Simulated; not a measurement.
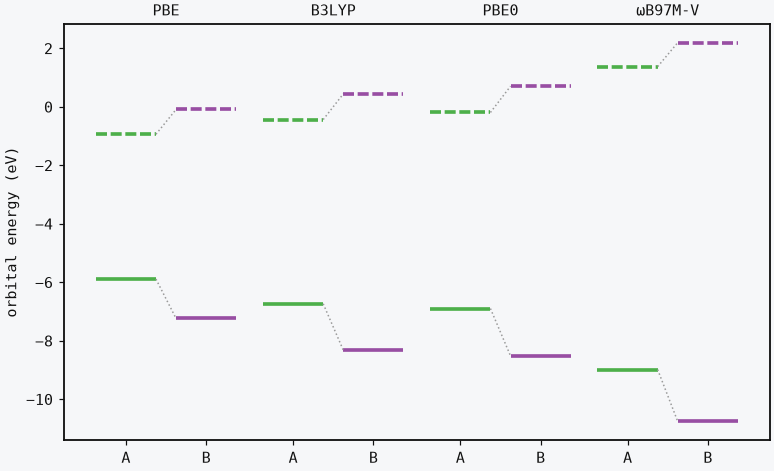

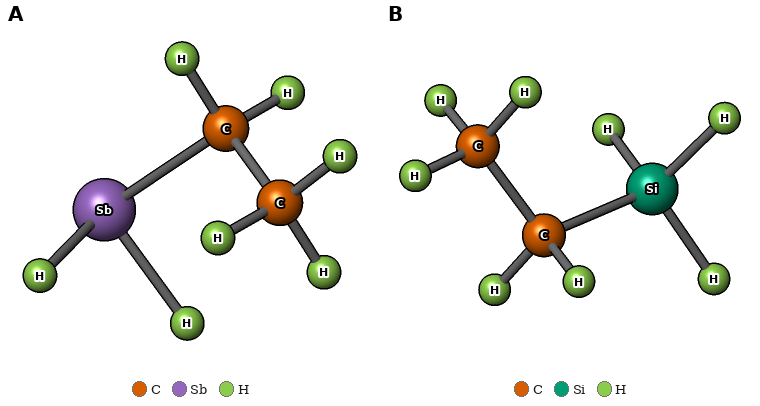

One change: A, C₂H₇Sb (SMILES C[CH2][SbH2]), becomes B, C₂H₈Si (SMILES CC[SiH3]). SbH₂ on C is replaced by SiH₃. HOMO (solid) and LUMO (dashed) computed in def2-TZVPP at PBE0-D4/def2-TZVP geometries, both minima by their frequencies, gas phase. Empty levels above zero depend strongly on the basis.

**What does the change do to HOMO and LUMO?**

PBE: the HOMO falls by 1.35 eV, the LUMO rises by 0.85 eV, and the separation goes from 4.95 to 7.15 eV. B3LYP: the HOMO falls by 1.58 eV, the LUMO rises by 0.88 eV, and the separation goes from 6.30 to 8.76 eV. PBE0: the HOMO falls by 1.62 eV, the LUMO rises by 0.90 eV, and the separation goes from 6.71 to 9.22 eV. ωB97M-V: the HOMO falls by 1.77 eV, the LUMO rises by 0.82 eV, and the separation goes from 10.36 to 12.96 eV.

**Do the functionals agree on the effect?**

They agree on the direction for both levels; the HOMO shift lies between −1.77 and −1.35 eV and the LUMO shift between 0.82 and 0.90 eV, while the separations themselves differ by up to 5.8 eV between functionals.

Known limits of this run: core potentials past krypton; spin-orbit coupling is left out, and with Sb it can shift these values.
